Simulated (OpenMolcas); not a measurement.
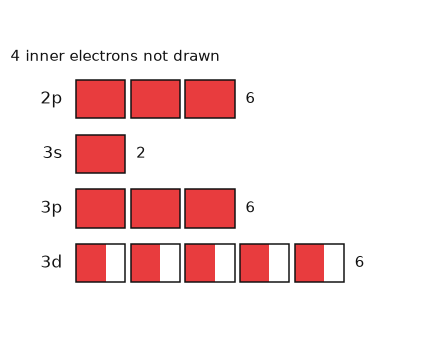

The outer shells of the leading configuration of the lowest level: a box for each of the 2l + 1 orbitals, shaded by the share of the shell that is filled, with the electron count at the right.

## Multiconfigurational calculation for Fe²⁺ complex (part 1 of 2)

- system: Fe²⁺ with 8 ligands (F; cube, 2.227 Å), embedded in CaF2 by model potentials and point charges, whose field is part of the energies.
- method: state-averaged CASSCF, active space 6 electrons in the shell 3d, basis ANO-RCC-VDZP on the metal and ANO-RCC-VDZP on the ligands, DKH2 scalar Hamiltonian, spin-orbit coupling by RASSI with atomic mean-field integrals (OpenMolcas)

**Input**
```
&GATEWAY
Basis set
Fe.ANO-RCC-VDZP.
Fe1 0.0 0.0 0.0 Angstrom
End of basis
Basis set
F.ANO-RCC-VDZP.
L1 1.285759 1.285759 1.285759 Angstrom
L2 1.285759 1.285759 -1.285759 Angstrom
L3 1.285759 -1.285759 1.285759 Angstrom
L4 1.285759 -1.285759 -1.285759 Angstrom
End of basis
Basis set
Ca.EMB-AIMP.Pascual.0s.0s.ECP.CaF2.
PseudoCharge
* 21 symmetry-unique lattice sites within 7.6 angstrom
End of basis
Basis set
F.EMB-AIMP.Pascual.0s.0s.ECP.CaF2.
PseudoCharge
* 40 symmetry-unique lattice sites within 7.6 angstrom
End of basis
Symmetry
XYZ
AngMom=0.0 0.0 0.0
AMFI
RICD
XField
1348 Angstrom 0
* Evjen-weighted lattice charges
&SEWARD
&RASSCF
FileOrb=start.orb
Symmetry=1
Spin=5
nActEl=6 0 0
Inactive=23 26
Ras2=5 0
CIRoot=5 5 1
SDav=5
CIMx=300
Iter=150 100
PrWF=0.3
OrbListing=Nothing
MaxOrb=0
LevShft=1.0
>>> COPY $Project.JobIph JOB001
&RASSCF
FileOrb=start.orb
Symmetry=1
Spin=3
nActEl=6 0 0
Inactive=23 26
Ras2=5 0
CIRoot=45 45 1
SDav=45
CIMx=300
Iter=150 100
PrWF=0.3
OrbListing=Nothing
MaxOrb=0
LevShft=1.0
>>> COPY $Project.JobIph JOB002
&RASSCF
FileOrb=start.orb
Symmetry=1
Spin=1
nActEl=6 0 0
Inactive=23 26
Ras2=5 0
CIRoot=50 50 1
SDav=50
CIMx=300
Iter=150 100
PrWF=0.3
OrbListing=Nothing
MaxOrb=0
LevShft=1.0
>>> COPY $Project.JobIph JOB003
&RASSI
NrOfJobIphs=3 5 45 50
1 2 3 4 5
1 2 3 4 5 6 7 8 9 10 11 12 13 14 15 16 17 18 19 20 21 22 23 24 25 26 27
28 29 30 31 32 33 34 35 36 37 38 39 40 41 42 43 44 45
1 2 3 4 5 6 7 8 9 10 11 12 13 14 15 16 17 18 19 20 21 22 23 24 25 26 27
28 29 30 31 32 33 34 35 36 37 38 39 40 41 42 43 44 45 46 47 48 49 50
IphNames
JOB001
JOB002
JOB003
EJob
SpinOrbit
DIPRint=1.0
SOCoupling=1000.0
Subsets=2
Property=9
'ANGMOM' 1 'ANGMOM' 2 'ANGMOM' 3 'MLTPL  1' 1 'MLTPL  1' 2 'MLTPL  1' 3
'AMFI' 1 'AMFI' 2 'AMFI' 3
SOProperty=3
'ANGMOM' 1 'ANGMOM' 2 'ANGMOM' 3
```

The file start.orb holds starting orbitals from an earlier step. A driver script formed the levels outside the program, from RASSI's spin-orbit matrix and the active-space energies, averaged over the components of each term or state.

Run as:
```bash
OMP_NUM_THREADS=1 MOLCAS_MEM=2457 MOLCAS_PROJECT=a pymolcas a.inp > a.log  # once for each step of the input, in one work folder
```

**Log (extracts)**
```
--- SEWARD ---
Basis set label: FE.ANO-RCC...5S4P2D1F.

      Electronic valence basis set:
      ------------------
      Associated Effective Charge  26.000000 au
      Associated Actual Charge     26.000000 au
      Nuclear Model: Point charge

      Shell  nPrim  nBasis  Cartesian Spherical Contaminant
         s      21       5        X
         p      15       4        X
         d      10       2                 X
         f       6       1                 X
                  Relativistic Douglas-Kroll-Hess integrals:
                    - DKH order of Hamiltonian: 2
                    - DKH order of Properties : 0
                  Atomic mean-field integrals
--- RASSCF ---
Wave function specifications:
      -----------------------------

      Number of closed shell electrons          98
      Number of electrons in active shells       6
      Max number of holes in RAS1 space          0
      Max nr of electrons in RAS3 space          0
      Number of inactive orbitals               49
      Number of active orbitals                  5
      Number of secondary orbitals              92
      Spin quantum number                      2.0
      State symmetry                             1
Orbital specifications:
      -----------------------

      Symmetry species                           1   2
                                                ag  au
      Frozen orbitals                            0   0
      Inactive orbitals                         23  26
      Active orbitals                            5   0
      RAS1 orbitals                              0   0
      RAS2 orbitals                              5   0
      RAS3 orbitals                              0   0
      Secondary orbitals                        43  49
      Deleted orbitals                           0   0
      Number of basis functions                 71  75
      Number of CSFs                             5
      Number of root(s) required                 5
      Iter CI   SX   CI       RASSCF       Energy    max ROT     max BLB   max BLB  Level Ln srch  Step   QN
          iter iter root      energy       change     param      element    value   shift minimum  type update
 Nr of preliminary CI iterations:   1
      Total energies have been shifted. Add                -2000.00 au
        1   1   10    0   -68.79174055    0.00E+00  -4.75E-02   20  63 1 -3.16E-01*  0.92   0.00    SX    NO
        2   1   10    0   -69.46723814   -6.75E-01*  1.14E-02    5  38 2  6.21E-02*  0.67   0.00    SX    NO
        3   1    9    0   -69.50514268   -3.79E-02*  4.58E-03   20  63 1  2.04E-02*  0.63   0.00    SX    NO
        4   1    9    0   -69.51012391   -4.98E-03* -2.54E-03   16  29 2  8.21E-03*  0.62   0.00    SX    NO
        5   1    8    0   -69.51126531   -1.14E-03* -2.56E-03   16  29 2  4.65E-03*  0.61   2.04    LS   YES
        6   1    8    0   -69.51166518   -4.00E-04*  5.68E-04    5  38 2 -4.87E-03*  0.61   1.03    QN   YES
        7   1    8    0   -69.51173586   -7.07E-05* -4.18E-04   27  33 1 -8.45E-04*  0.61   1.20    QN   YES
        8   1    7    0   -69.51174773   -1.19E-05* -6.00E-05    8  40 2 -2.44E-04*  0.61   1.12    QN   YES
        9   1    6    0   -69.51174841   -6.80E-07* -1.60E-05    5  38 2  2.30E-04*  0.61   1.01    QN   YES
       10   1    6    0   -69.51174849   -8.30E-08* -1.09E-05   20  63 1  2.32E-05   0.61   1.27    QN   YES
       11   1    5    0   -69.51174850   -1.09E-08*  9.77E-07    6  39 2 -1.07E-05   0.61   1.12    QN   YES
       12   1    4    0   -69.51174850   -4.59E-10  -4.61E-07    5  38 2 -3.08E-06   0.61   1.27    QN   YES
      Convergence after 12 iterations
       13   1    4    0   -69.51174850   -2.68E-11  -4.61E-07   26  32 1 -3.15E-07   0.61   1.27    QN   YES
      Natural orbitals and occupation numbers for root  1
      sym 1:   1.000000   1.000000   1.000000   1.000000   2.000000
      Natural orbitals and occupation numbers for root  2
      sym 1:   1.000000   1.000000   2.000000   1.000000   1.000000
      Natural orbitals and occupation numbers for root  3
      sym 1:   1.000000   1.000000   1.000000   2.000000   1.000000
::    RASSCF root number  1 Total energy:  -2069.52390336
::    RASSCF root number  2 Total energy:  -2069.52390336
::    RASSCF root number  3 Total energy:  -2069.50364526
::    RASSCF root number  4 Total energy:  -2069.50364526
::    RASSCF root number  5 Total energy:  -2069.50364526
--- RASSCF ---
Wave function specifications:
      -----------------------------

      Number of closed shell electrons          98
      Number of electrons in active shells       6
      Max number of holes in RAS1 space          0
      Max nr of electrons in RAS3 space          0
      Number of inactive orbitals               49
      Number of active orbitals                  5
      Number of secondary orbitals              92
      Spin quantum number                      1.0
      State symmetry                             1
Orbital specifications:
      -----------------------

      Symmetry species                           1   2
                                                ag  au
      Frozen orbitals                            0   0
      Inactive orbitals                         23  26
      Active orbitals                            5   0
      RAS1 orbitals                              0   0
      RAS2 orbitals                              5   0
      RAS3 orbitals                              0   0
      Secondary orbitals                        43  49
      Deleted orbitals                           0   0
      Number of basis functions                 71  75
      Number of CSFs                            45
      Number of root(s) required                45
      Iter CI   SX   CI       RASSCF       Energy    max ROT     max BLB   max BLB  Level Ln srch  Step   QN
          iter iter root      energy       change     param      element    value   shift minimum  type update
 Nr of preliminary CI iterations:   1
      Total energies have been shifted. Add                -2000.00 au
        1   1    9    0   -69.35774066    0.00E+00  -7.00E-03   26  32 1 -1.70E-02*  0.64   0.00    SX    NO
        2   1    9    0   -69.35860537   -8.65E-04* -2.73E-03    9  39 2 -1.18E-02*  0.65   0.00    SX    NO
        3   1    8    0   -69.35873282   -1.27E-04* -1.22E-03   26  32 1 -2.99E-03*  0.64   0.00    SX    NO
        4   1    8    0   -69.35875374   -2.09E-05* -4.51E-04    9  39 2 -1.93E-03*  0.65   0.00    SX    NO
        5   1    7    0   -69.35875741   -3.66E-06* -1.82E-04   26  32 1 -5.68E-04*  0.65   0.85    QN   YES
        6   1    6    0   -69.35875818   -7.68E-07*  8.04E-05   26  32 1 -1.22E-04*  0.65   1.34    QN   YES
        7   1    5    0   -69.35875824   -6.84E-08*  1.30E-05   12  29 1  3.26E-05   0.65   1.09    QN   YES
        8   1    5    0   -69.35875825   -4.01E-09  -1.16E-05   12  29 1  1.64E-05   0.65   1.76    QN   YES
      Convergence after  8 iterations
        9   1    5    0   -69.35875825   -1.41E-09  -1.16E-05   22  30 1  1.71E-06   0.65   1.76    QN   YES
      Natural orbitals and occupation numbers for root  1
      sym 1:   1.807656   0.283722   1.900567   1.018124   0.989931
      Natural orbitals and occupation numbers for root  2
      sym 1:   0.284213   1.021230   1.902326   1.805322   0.986909
      Natural orbitals and occupation numbers for root  3
      sym 1:   1.008819   1.872231   1.844560   1.000748   0.273642
::    RASSCF root number  1 Total energy:  -2069.43083847
::    RASSCF root number  2 Total energy:  -2069.43083847
::    RASSCF root number  3 Total energy:  -2069.43083847
::    RASSCF root number  4 Total energy:  -2069.42115059
::    RASSCF root number  5 Total energy:  -2069.42115059
::    RASSCF root number  6 Total energy:  -2069.41368884
::    RASSCF root number  7 Total energy:  -2069.41368884
::    RASSCF root number  8 Total energy:  -2069.41368884
::    RASSCF root number  9 Total energy:  -2069.41312925
::    RASSCF root number 10 Total energy:  -2069.41312925
::    RASSCF root number 11 Total energy:  -2069.41312925
::    RASSCF root number 12 Total energy:  -2069.40451027
::    RASSCF root number 13 Total energy:  -2069.40055440
::    RASSCF root number 14 Total energy:  -2069.40055440
::    RASSCF root number 15 Total energy:  -2069.40055440
::    RASSCF root number 16 Total energy:  -2069.39671973
::    RASSCF root number 17 Total energy:  -2069.39502620
::    RASSCF root number 18 Total energy:  -2069.39502620
::    RASSCF root number 19 Total energy:  -2069.39502620
::    RASSCF root number 20 Total energy:  -2069.38815517
::    RASSCF root number 21 Total energy:  -2069.38815517
::    RASSCF root number 22 Total energy:  -2069.38649678
::    RASSCF root number 23 Total energy:  -2069.38649678
::    RASSCF root number 24 Total energy:  -2069.38649678
::    RASSCF root number 25 Total energy:  -2069.37931306
::    RASSCF root number 26 Total energy:  -2069.37931306
::    RASSCF root number 27 Total energy:  -2069.37931306
::    RASSCF root number 28 Total energy:  -2069.37451603
::    RASSCF root number 29 Total energy:  -2069.37451603
::    RASSCF root number 30 Total energy:  -2069.37451603
--- RASSCF ---
Wave function specifications:
      -----------------------------

      Number of closed shell electrons          98
      Number of electrons in active shells       6
      Max number of holes in RAS1 space          0
      Max nr of electrons in RAS3 space          0
      Number of inactive orbitals               49
      Number of active orbitals                  5
      Number of secondary orbitals              92
      Spin quantum number                      0.0
      State symmetry                             1
Orbital specifications:
      -----------------------

      Symmetry species                           1   2
                                                ag  au
      Frozen orbitals                            0   0
      Inactive orbitals                         23  26
      Active orbitals                            5   0
      RAS1 orbitals                              0   0
      RAS2 orbitals                              5   0
      RAS3 orbitals                              0   0
      Secondary orbitals                        43  49
      Deleted orbitals                           0   0
      Number of basis functions                 71  75
      Number of CSFs                            50
      Number of root(s) required                50
      Iter CI   SX   CI       RASSCF       Energy    max ROT     max BLB   max BLB  Level Ln srch  Step   QN
          iter iter root      energy       change     param      element    value   shift minimum  type update
 Nr of preliminary CI iterations:   1
      Total energies have been shifted. Add                -2000.00 au
        1   1    9    0   -69.28278716    0.00E+00  -3.59E-03   26  32 1 -8.77E-03*  0.65   0.00    SX    NO
        2   1    8    0   -69.28301720   -2.30E-04*  1.47E-03    9  38 2  5.82E-03*  0.65   0.00    SX    NO
        3   1    8    0   -69.28305441   -3.72E-05* -6.59E-04   26  32 1 -1.61E-03*  0.65   0.00    SX    NO
        4   1    7    0   -69.28306097   -6.57E-06*  2.71E-04    9  38 2  9.77E-04*  0.65   0.00    SX    NO
        5   1    7    0   -69.28306221   -1.23E-06*  1.17E-04   26  32 1 -3.19E-04*  0.65   0.93    QN   YES
        6   1    6    0   -69.28306249   -2.82E-07*  4.69E-05   26  32 1 -6.89E-05   0.65   1.30    QN   YES
        7   1    5    0   -69.28306251   -1.95E-08* -3.52E-06   12  29 1  9.46E-06   0.65   1.06    QN   YES
        8   1    5    0   -69.28306251   -8.98E-10   3.83E-06   12  29 1  5.46E-06   0.65   1.64    QN   YES
      Convergence after  8 iterations
        9   1    5    0   -69.28306251   -3.27E-10   3.83E-06    9  38 2  1.08E-06   0.65   1.64    QN   YES
      Natural orbitals and occupation numbers for root  1
      sym 1:   1.857937   0.443995   1.857574   0.464243   1.376251
      Natural orbitals and occupation numbers for root  2
      sym 1:   0.898323   1.848074   1.881986   1.124235   0.247383
      Natural orbitals and occupation numbers for root  3
      sym 1:   0.690596   1.834297   1.873898   1.280608   0.320601
::    RASSCF root number  1 Total energy:  -2069.38009939
::    RASSCF root number  2 Total energy:  -2069.38009939
::    RASSCF root number  3 Total energy:  -2069.38009939
::    RASSCF root number  4 Total energy:  -2069.37938792
::    RASSCF root number  5 Total energy:  -2069.37938792
::    RASSCF root number  6 Total energy:  -2069.37040640
::    RASSCF root number  7 Total energy:  -2069.36755475
::    RASSCF root number  8 Total energy:  -2069.36755475
::    RASSCF root number  9 Total energy:  -2069.36755475
::    RASSCF root number 10 Total energy:  -2069.36690705
::    RASSCF root number 11 Total energy:  -2069.36391765
::    RASSCF root number 12 Total energy:  -2069.36391765
::    RASSCF root number 13 Total energy:  -2069.36391765
::    RASSCF root number 14 Total energy:  -2069.35344671
::    RASSCF root number 15 Total energy:  -2069.35344671
::    RASSCF root number 16 Total energy:  -2069.35344671
::    RASSCF root number 17 Total energy:  -2069.35006609
::    RASSCF root number 18 Total energy:  -2069.35006609
::    RASSCF root number 19 Total energy:  -2069.33800986
::    RASSCF root number 20 Total energy:  -2069.33584086
::    RASSCF root number 21 Total energy:  -2069.33584086
::    RASSCF root number 22 Total energy:  -2069.33584086
::    RASSCF root number 23 Total energy:  -2069.32648513
::    RASSCF root number 24 Total energy:  -2069.32648513
::    RASSCF root number 25 Total energy:  -2069.31264866
::    RASSCF root number 26 Total energy:  -2069.30791691
::    RASSCF root number 27 Total energy:  -2069.30791691
::    RASSCF root number 28 Total energy:  -2069.30791691
::    RASSCF root number 29 Total energy:  -2069.28550535
::    RASSCF root number 30 Total energy:  -2069.28550535
```

(Continued in part 2.) Outcome of the run: converged.

Time and hardware: the OpenMolcas run behind this (21 atoms in its input) took 44 s of wall time on one thread of Arm Neoverse V1. The host was shared with other jobs, which can slow a run.
